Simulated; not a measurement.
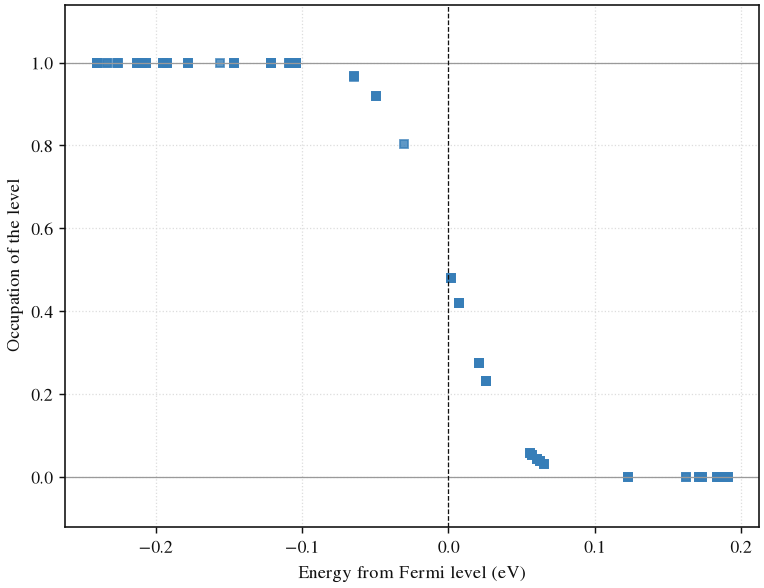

Occupations of the one-electron levels of the k mesh against their energy, from a run on MnBr3, space group Pm-3m (No. 221), 4 atoms in the cell, with the program.

### Name the smearing function and its width.

Gaussian smearing with a width of 0.05 eV. The occupations stay between 0 and 1 and die off fast, as an error function; the slope at the Fermi level is 1/(√π × width).

The run behind this (4 atoms in its input) took 35 s (wall time) on 2 threads of Arm Neoverse V2, with a peak memory of 0.74 GiB. The host was shared, and the program was a development build.
